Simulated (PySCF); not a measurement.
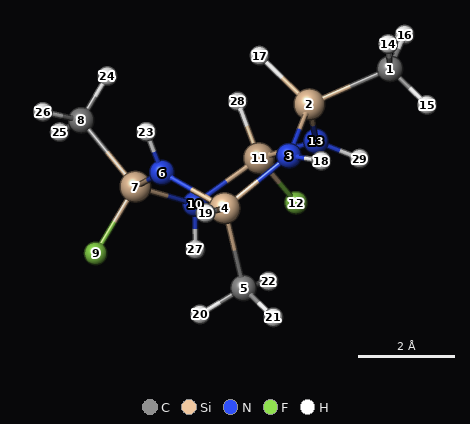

Figure 1. The structure (ball-and-stick view, seen at a tilt; atoms are numbered from 1 in the order of the input). Bond lengths as drawn: C–H 1.08 to 1.09 Å, C–Si 1.89 to 1.90 Å, F–Si 1.62 to 1.63 Å, H–N 1.01 Å, H–Si 1.45 to 1.47 Å and N–Si 1.72 to 1.74 Å.

NMR shielding calculation, with input and output: C3H16F2N4Si4

System: C3H16F2N4Si4, SMILES C[Si@@H]1N[Si@H](C)N[Si@](C)(F)N[Si@H](F)N1.
Method: GIAO PBE0/pcSseg-1 NMR shielding, non-relativistic, gas phase (PySCF 2.14.0).

The geometry comes from this level: GFN2-xTB. Figures and captions count atoms from 1; the log counts them from 0 in places.

## Input file
```
{"job": {"xc": "PBE0", "basis": "pcSseg-1", "kind": "nmr", "pop": false}, "charge": 0, "multiplicity": 1}
C      3.499115     1.157695     1.206978
Si     1.709578     0.634956     0.867161
N      1.726571    -1.069033     0.558331
Si     0.405985    -2.056754     0.005621
C      0.257077    -2.077506    -1.880022
N     -1.049949    -1.408964     0.694220
Si    -2.237797    -0.409553    -0.041306
C     -3.348802     0.377282     1.265061
F     -3.132980    -1.362715    -1.009294
N     -1.603670     0.737856    -1.161290
Si    -0.484982     2.014960    -0.901125
F     -0.320152     2.692496    -2.360150
N      1.118798     1.582237    -0.462757
H      3.908563     0.610105     2.048307
H      4.147551     0.981789     0.354104
H      3.551062     2.213341     1.447299
H      0.813981     0.917408     1.995717
H      2.627417    -1.516805     0.566452
H      0.605379    -3.391692     0.591799
H     -0.713208    -2.453725    -2.185299
H      1.017526    -2.702329    -2.339046
H      0.365866    -1.073268    -2.278243
H     -1.079445    -1.451301     1.698394
H     -2.799734     1.091850     1.868557
H     -4.174214     0.904033     0.798560
H     -3.769008    -0.370976     1.929082
H     -1.835314     0.555896    -2.124484
H     -1.043339     3.023399    -0.015788
H      1.818218     1.877268    -1.125982
```

The first line tells a small driver script what to run in PySCF; the rest is the geometry in Å.

Machine: 1 CPU thread, shared host.

Launched with:
```bash
OMP_NUM_THREADS=1 python <driver script> task.json out
```

## What the program printed
```
coarse grid: 26096 points
cycle   1  E = -1699.5403642423  dE =  1.386e+00  |g| = 1.144e+00  |ddm| = 5.055e+00
cycle   2  E = -1699.3892357308  dE =  1.511e-01  |g| = 1.489e+00  |ddm| = 1.952e+00
cycle   3  E = -1699.7899972304  dE = -4.008e-01  |g| = 1.149e-01  |ddm| = 1.181e+00
cycle   4  E = -1699.7922103526  dE = -2.213e-03  |g| = 4.364e-02  |ddm| = 1.177e-01
cycle   5  E = -1699.7925937740  dE = -3.834e-04  |g| = 1.031e-02  |ddm| = 3.858e-02
cycle   6  E = -1699.7926139474  dE = -2.017e-05  |g| = 3.555e-03  |ddm| = 1.108e-02
cycle   7  E = -1699.7926166545  dE = -2.707e-06  |g| = 5.091e-04  |ddm| = 3.004e-03
final grid: 234456 points
cycle   8  E = -1699.8643403231  dE = -6.315e-05  |g| = 1.099e-02  |ddm| = 3.957e-02
cycle   9  E = -1699.8643278176  dE =  1.251e-05  |g| = 1.344e-02  |ddm| = 1.930e-02
cycle  10  E = -1699.8643680340  dE = -4.022e-05  |g| = 1.047e-03  |ddm| = 1.055e-02
cycle  11  E = -1699.8643682223  dE = -1.882e-07  |g| = 3.637e-04  |ddm| = 1.046e-03
cycle  12  E = -1699.8643682478  dE = -2.552e-08  |g| = 5.834e-05  |ddm| = 3.145e-04
cycle  13  E = -1699.8643682482  dE = -4.334e-10  |g| = 2.987e-05  |ddm| = 7.260e-05
```

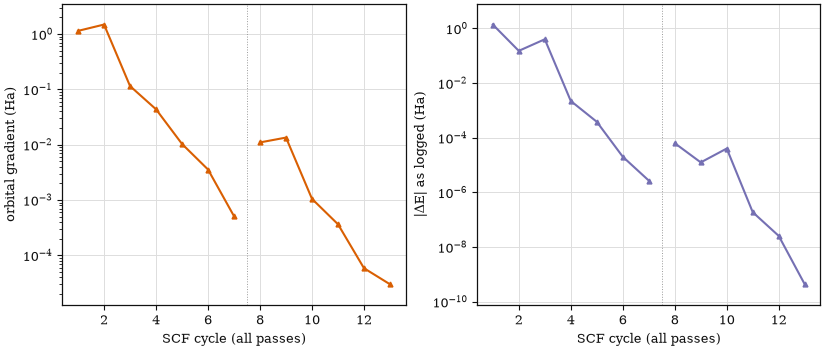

Figure 2. Convergence of the self-consistent field: orbital gradient and size of the energy change against the SCF cycle. The dotted line marks the change from a coarse to the final integration grid. The first 7 cycles use a coarse grid, the final grid takes over at cycle 8, and the field converges after 13 cycles in all.

```
converged SCF energy = -1699.8643682482

GIAO shielding tensors (ppm)
atom      isotropic    diamagn.    paramagn.     s11        s22        s33       span
  0 C      188.381     254.700     -66.319    178.580    188.504    198.057     19.477
  1 Si     383.950     885.088    -501.138    343.118    382.978    425.752     82.634
  2 N      210.282     330.812    -120.531    192.290    202.857    235.698     43.407
  3 Si     369.638     884.077    -514.440    337.418    376.367    395.128     57.710
  4 C      183.443     259.525     -76.082    178.473    180.511    191.344     12.871
  5 N      203.924     333.696    -129.773    176.210    207.492    228.069     51.859
  6 Si     366.976     883.190    -516.215    339.093    364.564    397.270     58.177
  7 C      187.564     257.108     -69.544    178.434    186.186    198.071     19.637
  8 F      320.848     468.678    -147.830    272.015    320.762    369.765     97.749
  9 N      202.238     334.305    -132.067    176.357    196.448    233.908     57.550
 10 Si     377.243     882.088    -504.845    356.620    372.976    402.134     45.514
 11 F      352.867     468.957    -116.089    311.280    347.831    399.490     88.210
 12 N      200.146     332.945    -132.800    181.180    192.818    226.439     45.259
 13 H       31.679      29.860       1.818     26.779     29.028     39.229     12.449
 14 H       31.625      31.220       0.406     27.491     29.835     37.550     10.059
 15 H       31.660      29.721       1.939     26.758     29.009     39.212     12.454
 16 H       26.736      35.669      -8.933     23.951     25.541     30.716      6.765
 17 H       31.189      34.345      -3.156     23.363     29.113     41.092     17.729
 18 H       26.501      30.082      -3.581     22.667     23.858     32.977     10.310
 19 H       31.206      32.891      -1.685     25.734     30.656     37.228     11.494
 20 H       31.412      31.031       0.381     26.999     27.868     39.369     12.370
 21 H       30.803      38.468      -7.665     26.458     30.347     35.604      9.146
 22 H       30.464      37.064      -6.599     23.984     28.561     38.848     14.863
 23 H       31.589      35.213      -3.624     27.042     30.687     37.036      9.994
 24 H       31.425      28.311       3.113     26.851     28.390     39.033     12.182
 25 H       31.545      29.353       2.192     26.711     28.845     39.078     12.367
 26 H       30.139      34.778      -4.638     23.890     27.880     38.649     14.759
 27 H       26.527      31.606      -5.079     22.643     24.612     32.325      9.682
 28 H       30.279      34.956      -4.677     23.092     29.180     38.565     15.473
```

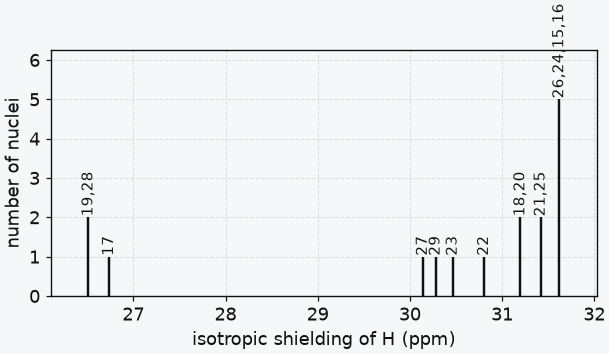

Figure 3. Isotropic shieldings of the hydrogen nuclei in this fixed geometry, labelled by atom number; shielding grows to the right, so chemical shift grows to the left. The least shielded is H19 (26.5 ppm), the most shielded H14 (31.7 ppm).

## Results in brief

```json
{"quantity": "outcome", "value": "converged"}
{"quantity": "total energy", "value": "−1699.864368 hartree"}
{"quantity": "HOMO", "value": "−7.19 eV"}
{"quantity": "LUMO", "value": "0.30 eV"}
{"quantity": "dipole moment", "value": "2.85 D"}
{"quantity": "isotropic shielding, C", "value": "183.4 to 188.4 ppm"}
{"quantity": "isotropic shielding, Si", "value": "367.0 to 383.9 ppm"}
{"quantity": "isotropic shielding, N", "value": "200.1 to 210.3 ppm"}
{"quantity": "isotropic shielding, F", "value": "320.8 to 352.9 ppm"}
{"quantity": "isotropic shielding, H", "value": "26.5 to 31.7 ppm"}
{"quantity": "wall time", "value": "2.2 min"}
{"quantity": "peak memory", "value": "1.9 GiB"}
```

Hardware used: one thread of Arm Neoverse V1. The machine was shared with other jobs.
